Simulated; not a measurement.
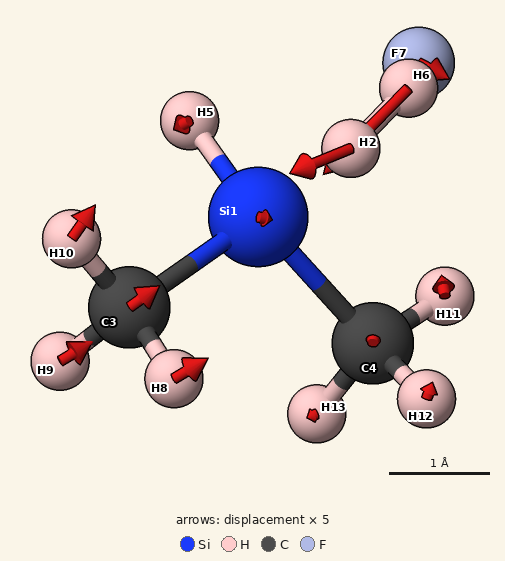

This is a constrained relaxation of C2H9FSi. The starting structure is drawn; red arrows show the displacements, magnified 5 times. The two geometries are superimposed by the best rigid fit.

Style: ball-and-stick. Shown at a tilt.

The reaction that was planned forms Si1–F7, H2–H6 and breaks Si1–H2, H6–F7 (atoms numbered from 1 in input order).

These are results of an electronic-structure code, RKS PBE0-D4/def2-SVP, not measurements. (held fixed: the distance between atoms 1 (Si) and 7 (F), the distance between atoms 2 (H) and 6 (H), the distance between atoms 1 (Si) and 2 (H), the distance between atoms 6 (H) and 7 (F), counting from 1; force threshold 0.04 eV/Å; at most 150 steps)

> Which element moves most?

Hydrogen: up to 0.25 Å, against 0.08 Å for carbon.

> What happened in the run?

The largest move after the best rigid fit is that of H6, 0.25 Å. Largest moves by element: H 0.25 Å, C 0.08 Å, F 0.08 Å, Si 0.03 Å. Near-neighbour distances that change, for instance: Si1–H6 2.199 → 1.942 Å, Si1–C4 1.890 → 1.858 Å, Si1–H5 1.452 → 1.483 Å, Si1–C3 1.911 → 1.880 Å. Among the angles between lasting bonds that change: Si1–C3–H9 110.8° → 107.7°, H11–C4–H13 108.1° → 110.3°. After 3 geometry steps the energy has fallen by 0.259 eV. Largest force component left free by the constraints: 1.2 eV/Å at the start, 0.033 eV/Å at the end. Cost: 12 s on 4 threads of Arm Neoverse N1, with other jobs on the host.
